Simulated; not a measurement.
Geometry relaxation, with input and output: TaH2F5

TaH2F5, computed with RKS PBE/def2-SVP.

The input holds or restrains some coordinates. It belongs to a series of runs on one base structure; here: pulled along the bonds that form and break, towards end B. Figures and captions count atoms from 1; the log counts them from 0 in places.

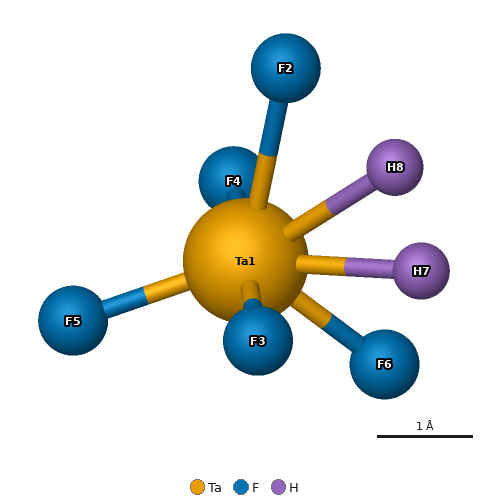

**Figure 1.** The input geometry (ball-and-stick view, seen at a tilt; atoms are numbered from 1 in the order of the input). Sticks mark near contacts. Bond lengths as drawn: F–Ta 1.93 to 2.28 Å and H–Ta 2.10 to 2.22 Å.

Key numbers

| quantity | value |
| --- | --- |
| outcome | converged under the restraints of the input |
| total energy | −15153.3240 eV |
| mean-field energy | −15153.3240 eV |
| largest force (length of the vector) at the end, held atoms and coordinates included | 0.434 eV/Å |
| hardware | 2 threads of Arm Neoverse V2, 24 GiB of memory available, shared host |
| wall time | 31 s (CPU time 60 s) |
| peak memory | 0.15 GiB |

Input
```yaml
crystal:
  periodic: [false, false, false]
  atoms:
    - { symbol: Ta, position_ang: [0.0, 0.0, 0.0] }
    - { symbol: F, position_ang: [2.28, 0.0, 0.0] }
    - { symbol: F, position_ang: [0.0, 0.0, 1.93] }
    - { symbol: F, position_ang: [0.0, 0.0, -1.93] }
    - { symbol: F, position_ang: [-0.965, 1.6714, 0.0] }
    - { symbol: F, position_ang: [-0.965, -1.6714, 0.0] }
    - { symbol: H, position_ang: [0.6622, -1.6867, 1.0613] }
    - { symbol: H, position_ang: [1.6779, -1.2317, 0.775] }
basis:
  gaussian: { orbitals: def2-SVP }
hamiltonian:
  xc: pbe
relax:
  f_tol: 0.15
  max_steps: 25
  restrain:
    - { distance: [0, 6], at: 1.8, k: 30.0 }
    - { distance: [7, 1], at: 0.92, k: 30.0 }
    - { distance: [0, 1], at: 3.13, k: 30.0 }
    - { distance: [7, 6], at: 1.86, k: 30.0 }
```

Launch command:
```bash
dft run input.yaml --threads 2 --pin off --max-ram 3072MiB --backend cpu --events-out ev --progress --plain --runs-dir out
```

Log
```
The last accepted step is kept in [file] (removed where the run ends without a failure and the disk answers)
Engine: dft, aarch64-unknown-linux-gnu
Functional definition: PBE
  parameter kappa = 0.804
  parameter beta = 0.06672455060314922
  exchange = pbe_x(kappa = kappa, mu = beta*pi^2/3)
  correlation = pbe_c(beta = beta)
1160 factors; their error is unknown
mean field evaluation 1: about -15141.2360 eV, gradient 7.8e1 eV
mean field evaluation 2: about -14835.0656 eV, gradient 3.7e2 eV
mean field evaluation 4: about -15148.1804 eV, gradient 4.8e1 eV
mean field evaluation 8: about -15152.0082 eV, gradient 4.2e-1 eV
mean field evaluation 16: about -15151.9378 eV, gradient 2.8e-3 eV
mean field -15151.93777246 eV, -556.8234427858 hartree, gradient 2.9e-5 eV, S^2 0.000000; 0 other end points of the search recorded, 0 dependent functions left out
the calculation of the forces begins
reference -15151.93783974 eV, -556.8234452581 hartree; 30, 30 occupied and 82, 82 virtual orbitals, 1160 factors
relax step   1: F+E_penalty+E_count = -15151.93777246 eV  Δ(F+E_penalty+E_count) = +0.000e0 eV  max|allowed force component| = 3.750e0 eV/Å  E_restraint = 26.19880825 eV  max|allowed force component, restraints' pulls added| = 2.337e1 eV/Å  Δτ_max = 0.0000 Å  (31 SCF iters, accepted)
  distance Ta 0 - H 6 = 2.1000 Å
  distance H 7 - F 1 = 1.5749 Å
  distance Ta 0 - F 1 = 2.2800 Å
  distance H 7 - H 6 = 1.1492 Å
these checks for a lower state are left out or cut short: starts, cluster_reference, orbital_swaps, neighbouring_geometries, increment
1160 factors; their error is unknown
mean field -15150.78177182 eV, -556.7809605457 hartree, gradient 7.5e-6 eV, S^2 0.000000; 0 other end points of the search recorded, 0 dependent functions left out
[... from here on the field's lines of each further geometry are left out, up to the last ...]
relax step   2: F+E_penalty+E_count = -15150.78177182 eV  Δ(F+E_penalty+E_count) = +1.156e0 eV  max|allowed force component| = 3.277e0 eV/Å  E_restraint = 12.60163273 eV  max|allowed force component, restraints' pulls added| = 1.601e1 eV/Å  Δτ_max = 0.1949 Å  (47 SCF iters, accepted)
relax step   3: F+E_penalty+E_count = -15150.58977977 eV  Δ(F+E_penalty+E_count) = +1.920e-1 eV  max|allowed force component| = 3.419e0 eV/Å  E_restraint = 4.29025114 eV  max|allowed force component, restraints' pulls added| = 9.286e0 eV/Å  Δτ_max = 0.1949 Å  (45 SCF iters, accepted)
relax step   4: F+E_penalty+E_count = -15151.17490446 eV  Δ(F+E_penalty+E_count) = -5.851e-1 eV  max|allowed force component| = 2.858e0 eV/Å  E_restraint = 0.51328816 eV  max|allowed force component, restraints' pulls added| = 4.480e0 eV/Å  Δτ_max = 0.1941 Å  (39 SCF iters, accepted)
relax step   5: F+E_penalty+E_count = -15151.93251624 eV  Δ(F+E_penalty+E_count) = -7.576e-1 eV  max|allowed force component| = 1.559e0 eV/Å  E_restraint = 0.05835800 eV  max|allowed force component, restraints' pulls added| = 1.526e0 eV/Å  Δτ_max = 0.1945 Å  (38 SCF iters, accepted)
relax step   6: F+E_penalty+E_count = -15152.47065156 eV  Δ(F+E_penalty+E_count) = -5.381e-1 eV  max|allowed force component| = 1.103e0 eV/Å  E_restraint = 0.02707444 eV  max|allowed force component, restraints' pulls added| = 1.103e0 eV/Å  Δτ_max = 0.1998 Å  (36 SCF iters, accepted)
relax step   7: F+E_penalty+E_count = -15152.79193650 eV  Δ(F+E_penalty+E_count) = -3.213e-1 eV  max|allowed force component| = 7.722e-1 eV/Å  E_restraint = 0.03067714 eV  max|allowed force component, restraints' pulls added| = 1.632e0 eV/Å  Δτ_max = 0.1948 Å  (37 SCF iters, accepted)
relax step   8: F+E_penalty+E_count = -15153.06560185 eV  Δ(F+E_penalty+E_count) = -2.737e-1 eV  max|allowed force component| = 4.560e-1 eV/Å  E_restraint = 0.01618599 eV  max|allowed force component, restraints' pulls added| = 1.206e0 eV/Å  Δτ_max = 0.1993 Å  (36 SCF iters, accepted)
relax step   9: F+E_penalty+E_count = -15153.24185306 eV  Δ(F+E_penalty+E_count) = -1.763e-1 eV  max|allowed force component| = 3.084e-1 eV/Å  E_restraint = 0.00669580 eV  max|allowed force component, restraints' pulls added| = 4.036e-1 eV/Å  Δτ_max = 0.1998 Å  (34 SCF iters, accepted)
relax step  10: F+E_penalty+E_count = -15153.31675244 eV  Δ(F+E_penalty+E_count) = -7.490e-2 eV  max|allowed force component| = 4.101e-1 eV/Å  E_restraint = 0.00421303 eV  max|allowed force component, restraints' pulls added| = 1.916e-1 eV/Å  Δτ_max = 0.1939 Å  (35 SCF iters, accepted)
the calculation of the forces begins
reference -15153.32402293 eV, -556.8743865509 hartree; 30, 30 occupied and 82, 82 virtual orbitals, 1160 factors
relax step  11: F+E_penalty+E_count = -15153.32395666 eV  Δ(F+E_penalty+E_count) = -7.204e-3 eV  max|allowed force component| = 4.090e-1 eV/Å  E_restraint = 0.00461902 eV  max|allowed force component, restraints' pulls added| = 8.294e-2 eV/Å  Δτ_max = 0.0586 Å  (31 SCF iters, accepted)
```

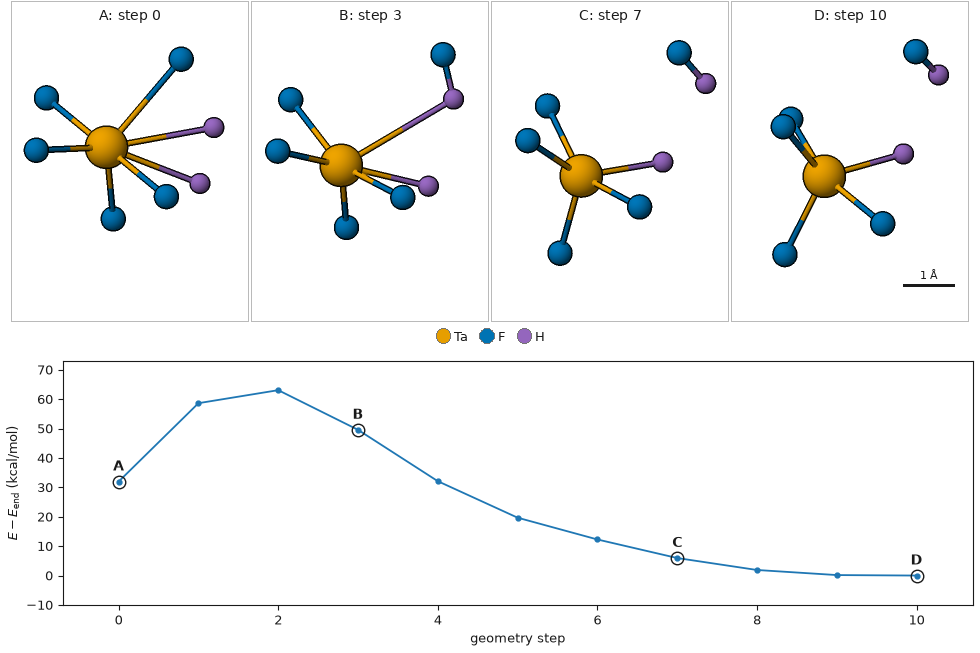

**Figure 2.** Frames of the restrained relaxation (ball-and-stick view, seen at a tilt) above the curves, on which the letters mark them (the first geometry is step 0 here and step 1 in the log).

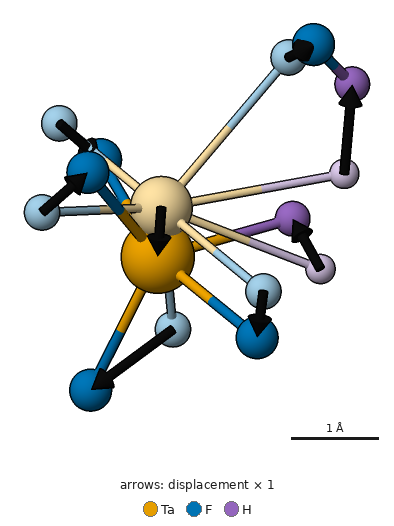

**Figure 3.** Start (faint) and end (solid) with the displacements as black arrows, at true length (ball-and-stick view, seen at a tilt). The two geometries are laid on each other by the best rigid fit. The atom that moves furthest after the best rigid fit is F6 (1.25 Å). Largest moves by element: F 1.25 Å, H 1.09 Å, Ta 0.61 Å. Among the contacts that change: Ta1–F2 2.280 → 3.121 Å, Ta1–H8 2.221 → 3.013 Å, F2–H8 1.575 → 0.934 Å, Ta1–H7 2.100 → 1.794 Å. New bonds form: F2–H8 (1.57 → 0.93 Å). Bonds break: Ta1–F2 (2.28 → 3.12 Å), Ta1–H8 (2.22 → 3.01 Å). Among the angles that change: F6–Ta1–H7 57.5° → 114.0°, F4–Ta1–H7 120.4° → 81.5°, F5–Ta1–H7 148.6° → 124.1°. The energy falls by 32.0 kcal/mol in 10 geometry steps. Largest force component: 3.8 eV/Å at the start, 0.41 eV/Å at the end. (Atoms are counted from 1 in the order of the input.)

```
  distance Ta 0 - H 6 = 1.7938 Å
  distance H 7 - F 1 = 0.9340 Å
  distance Ta 0 - F 1 = 3.1214 Å
  distance H 7 - H 6 = 1.8597 Å
1160 factors; their error is unknown
mean field -15153.32395666 eV, -556.8743841152 hartree, gradient 1.9e-5 eV, S^2 0.000000; 1 other end points of the search recorded, 0 dependent functions left out
the calculation of the forces begins
reference -15153.32402293 eV, -556.8743865509 hartree; 30, 30 occupied and 82, 82 virtual orbitals, 1160 factors
Total energy: -15153.32402293 eV, -556.8743865509 hartree
Atom 0 at    -0.460507    -0.377273     0.150894 Å, force     0.382826    -0.139702    -0.002810 eV/Å
Atom 1 at     2.567248     0.345160     0.382808 Å, force    -0.250119     0.349720    -0.056986 eV/Å
Atom 2 at    -0.430920    -0.351982     2.042200 Å, force     0.000388    -0.013165    -0.043485 eV/Å
Atom 3 at    -0.023559    -0.703498    -1.661841 Å, force    -0.023379    -0.000490     0.075290 eV/Å
Atom 4 at    -0.279900     1.474782    -0.006972 Å, force     0.001952     0.044008     0.002082 eV/Å
Atom 5 at    -2.123410    -1.219924     0.046079 Å, force     0.056510     0.040160     0.007494 eV/Å
Atom 6 at     0.913007    -1.502434     0.406230 Å, force    -0.147945     0.128442    -0.020112 eV/Å
Atom 7 at     2.528141    -0.583232     0.476902 Å, force    -0.020233    -0.408973     0.038527 eV/Å
Dipole moment:    -0.015183    -0.247179     0.027932 e Å
```

Trajectory as extended XYZ (Å, eV, eV/Å), 11 frames, from step=1 to step=11
```
8
Properties=species:S:1:pos:R:3:forces:R:3 step=1 energy=-15151.93777
Ta    0.0000    0.0000    0.0000    2.4548  -1.4827   0.5240
F     2.2800    0.0000    0.0000   -3.2515   0.4892  -0.1756
F     0.0000    0.0000    1.9300   -0.6380   1.1677  -0.6324
F     0.0000    0.0000   -1.9300    0.1847  -0.0251   1.2272
F    -0.9650    1.6714    0.0000    0.7708  -1.4649   0.1087
F    -0.9650   -1.6714    0.0000   -0.2789   1.8119  -0.5028
H     0.6622   -1.6867    1.0613    3.7503   0.8210  -0.9989
H     1.6779   -1.2317    0.7750   -2.9922  -1.3170   0.4498
8
Properties=species:S:1:pos:R:3:forces:R:3 step=2 energy=-15150.78177
Ta   -0.1097   -0.0516    0.0285    3.2408  -1.0036  -0.2355
F     2.3841   -0.0805    0.0519   -2.7592  -0.7363   0.5670
F    -0.0089    0.0103    1.9311   -0.8030   1.4513   0.0838
F    -0.0002   -0.0015   -1.9142    0.2829  -0.0991   1.4955
F    -0.9618    1.6607    0.0015    0.2321  -0.7797   0.3073
F    -0.9819   -1.6733   -0.0048   -2.1034   0.1108  -0.7254
H     0.5640   -1.6744    1.0490    3.2772   0.7341  -1.0137
H     1.8046   -1.1081    0.6935   -1.3673   0.3226  -0.4790
8
Properties=species:S:1:pos:R:3:forces:R:3 step=3 energy=-15150.58978
Ta   -0.2187   -0.1071    0.0512    2.8217   0.4437  -0.6884
F     2.4927   -0.1653    0.1062   -2.3465  -1.6411   1.1011
F    -0.0228    0.0341    1.9375   -0.8046   1.4378   0.2727
F     0.0051   -0.0042   -1.8916    0.3664  -0.2055   1.7459
F    -0.9636    1.6551    0.0082    0.1203  -0.3941   0.3993
F    -1.0336   -1.6902   -0.0180   -3.4194  -1.7008  -0.7881
H     0.4929   -1.6523    1.0258    2.6541   0.5949  -0.9929
H     1.9381   -0.9884    0.6170    0.6081   1.4652  -1.0497
8
Properties=species:S:1:pos:R:3:forces:R:3 step=4 energy=-15151.17490
Ta   -0.3380   -0.1641    0.0684    1.6125   0.5907  -0.3969
F     2.6273   -0.2366    0.1565   -0.0965   0.8261  -0.4560
F    -0.0588    0.0888    1.9446   -0.6803   0.9896  -0.1318
F     0.0232   -0.0172   -1.8338    0.3727  -0.2783   1.5844
F    -0.9633    1.6509    0.0267    0.1009  -0.3737   0.3212
F    -1.1774   -1.7459   -0.0447   -2.8576  -1.2861  -0.4904
H     0.4765   -1.5972    0.9556    2.0522   0.4775  -0.9557
H     2.1006   -0.8971    0.5629   -0.5039  -0.9457   0.5252
8
Properties=species:S:1:pos:R:3:forces:R:3 step=5 energy=-15151.93252
Ta   -0.3837   -0.2083    0.0841    0.1779  -0.3329   0.1136
F     2.6959   -0.2152    0.1543    0.1265   1.0423  -0.5600
F    -0.1257    0.1508    1.9403   -0.3486   0.3618  -0.1865
F     0.0705   -0.0524   -1.7537    0.4788  -0.2239   0.7165
F    -0.9542    1.6204    0.0506    0.0499  -0.2250   0.0815
F    -1.3716   -1.7525   -0.0548   -1.4260   0.1700  -0.1009
H     0.5434   -1.5679    0.8538    1.5594   0.3334  -0.6847
H     2.2155   -0.8933    0.5617   -0.6179  -1.1257   0.6204
8
Properties=species:S:1:pos:R:3:forces:R:3 step=6 energy=-15152.47065
Ta   -0.4557   -0.2356    0.0829    0.5607  -0.1997   0.4814
F     2.6356   -0.1295    0.2214   -0.1408   0.3462  -0.1183
F    -0.1318    0.1323    1.9208   -0.3141   0.0761  -0.1821
F     0.0873   -0.1088   -1.7206    0.3001  -0.2372   0.4414
F    -0.9303    1.6176    0.0314    0.0709  -0.1812  -0.0398
F    -1.5569   -1.7065    0.0039   -1.1033   0.0861  -0.0198
H     0.6470   -1.5384    0.6862    0.8220   0.3088  -0.6216
H     2.3948   -0.9495    0.6104   -0.1955  -0.1990   0.0589
8
Properties=species:S:1:pos:R:3:forces:R:3 step=7 energy=-15152.79194
Ta   -0.5033   -0.2743    0.0989    0.5449  -0.1633   0.5690
F     2.6075   -0.0487    0.2633   -0.1645  -0.5687   0.2784
F    -0.1552    0.1105    1.9236   -0.2454  -0.1958  -0.2009
F     0.1407   -0.1795   -1.6660    0.0804  -0.2199   0.2612
F    -0.8818    1.6027    0.0161    0.1103  -0.3800  -0.1396
F    -1.7414   -1.6563    0.0414   -0.5013   0.3640   0.0013
H     0.7228   -1.5371    0.5523    0.2419   0.3915  -0.4359
H     2.5009   -0.9357    0.6066   -0.0662   0.7722  -0.3335
8
Properties=species:S:1:pos:R:3:forces:R:3 step=8 energy=-15153.06560
Ta   -0.4944   -0.3268    0.1241    0.3092   0.0471   0.3207
F     2.5977    0.0808    0.2702   -0.2465  -0.3418   0.1840
F    -0.2287   -0.0147    1.9714   -0.1533  -0.2004  -0.0923
F     0.1308   -0.3204   -1.6510    0.0292  -0.2028   0.1176
F    -0.6862    1.5664    0.0046    0.1178  -0.4052  -0.0830
F    -1.9027   -1.5431    0.0459   -0.1634   0.3385   0.0168
H     0.7800   -1.5501    0.4877    0.1379   0.3086  -0.2564
H     2.4937   -0.8106    0.5833   -0.0308   0.4560  -0.2074
8
Properties=species:S:1:pos:R:3:forces:R:3 step=9 energy=-15153.24185
Ta   -0.4854   -0.3620    0.1398    0.2927   0.0362   0.1015
F     2.5834    0.1918    0.2857   -0.2236   0.1549   0.0071
F    -0.3111   -0.1644    2.0143   -0.0960  -0.1133  -0.0957
F     0.0862   -0.4838   -1.6557   -0.0478  -0.1156   0.1162
F    -0.5144    1.5230   -0.0002    0.1043  -0.3084  -0.0132
F    -2.0377   -1.3957    0.0445    0.0897   0.2233   0.0242
H     0.8517   -1.5263    0.4387   -0.0672   0.2149  -0.1165
H     2.5175   -0.7010    0.5693   -0.0521  -0.0920  -0.0236
8
Properties=species:S:1:pos:R:3:forces:R:3 step=10 energy=-15153.31675
Ta   -0.4691   -0.3891    0.1492    0.4017   0.1358   0.1048
F     2.5612    0.3217    0.3939   -0.2394   0.3831  -0.0595
F    -0.3952   -0.3089    2.0339   -0.0383  -0.0502   0.0756
F     0.0123   -0.6631   -1.6536    0.0100  -0.0678  -0.1155
F    -0.3384    1.4712   -0.0094    0.0359  -0.0414  -0.0042
F    -2.1280   -1.2346    0.0436    0.0278  -0.0336   0.0131
H     0.9090   -1.5063    0.4172   -0.1636   0.0842  -0.0514
H     2.5382   -0.6092    0.4616   -0.0340  -0.4101   0.0370
8
Properties=species:S:1:pos:R:3:forces:R:3 step=11 energy=-15153.32396
Ta   -0.4605   -0.3773    0.1509    0.3828  -0.1397  -0.0028
F     2.5672    0.3452    0.3828   -0.2501   0.3497  -0.0570
F    -0.4309   -0.3520    2.0422    0.0004  -0.0132  -0.0435
F    -0.0236   -0.7035   -1.6618   -0.0234  -0.0005   0.0753
F    -0.2799    1.4748   -0.0070    0.0020   0.0440   0.0021
F    -2.1234   -1.2199    0.0461    0.0565   0.0402   0.0075
H     0.9130   -1.5024    0.4062   -0.1479   0.1284  -0.0201
H     2.5281   -0.5832    0.4769   -0.0202  -0.4090   0.0385
```
